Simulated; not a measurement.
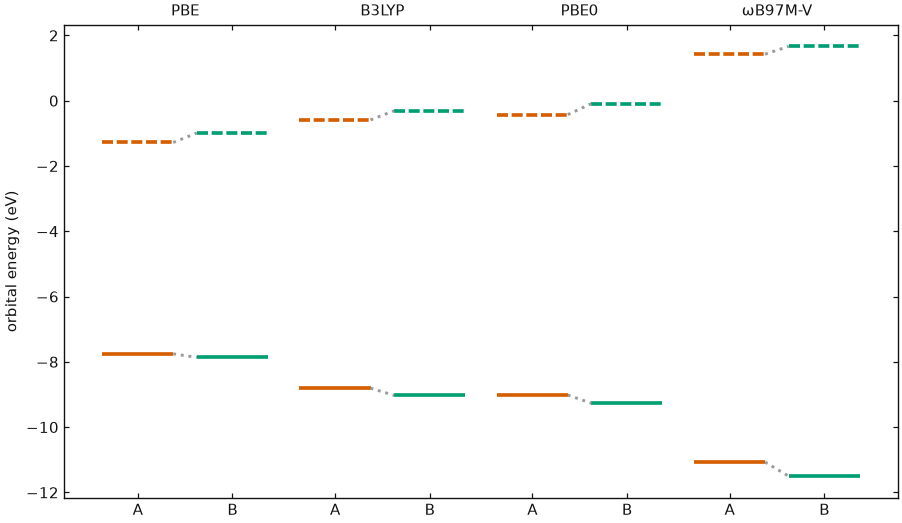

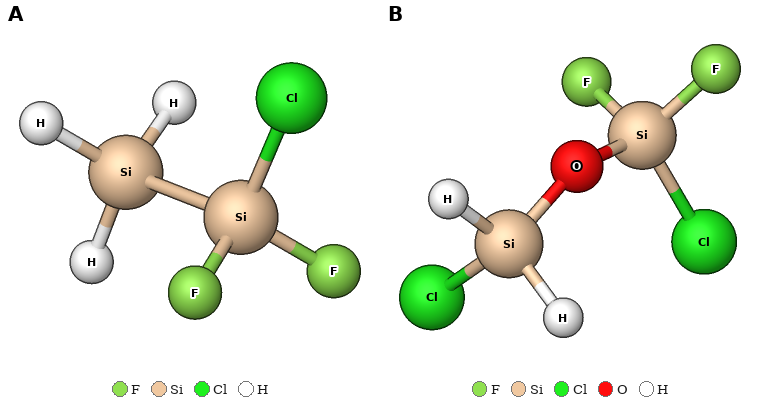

One change: A, Si₂H₃ClF₂ (SMILES F[Si](F)([SiH3])Cl), becomes B, Si₂H₂OCl₂F₂ (SMILES F[Si](F)(Cl)O[SiH2]Cl). SiH₃ on Si is replaced by SiH₂OCl (bound through O). HOMO (solid) and LUMO (dashed) computed in def2-TZVPP at PBE0-D4/def2-TZVP geometries, both minima by their frequencies, gas phase. Empty levels above zero depend strongly on the basis.

> What does the change do to HOMO and LUMO?

PBE: the HOMO falls by 0.11 eV, the LUMO rises by 0.29 eV, and the separation goes from 6.47 to 6.88 eV. B3LYP: the HOMO falls by 0.22 eV, the LUMO rises by 0.28 eV, and the separation goes from 8.22 to 8.72 eV. PBE0: the HOMO falls by 0.25 eV, the LUMO rises by 0.34 eV, and the separation goes from 8.59 to 9.18 eV. ωB97M-V: the HOMO falls by 0.44 eV, the LUMO rises by 0.24 eV, and the separation goes from 12.50 to 13.17 eV.

> Do the functionals agree on the effect?

They agree on the direction for both levels; the HOMO shift lies between −0.44 and −0.11 eV and the LUMO shift between 0.24 and 0.34 eV, while the separations themselves differ by up to 6.3 eV between functionals.

Known limits of this run: one conformer of each flexible molecule.
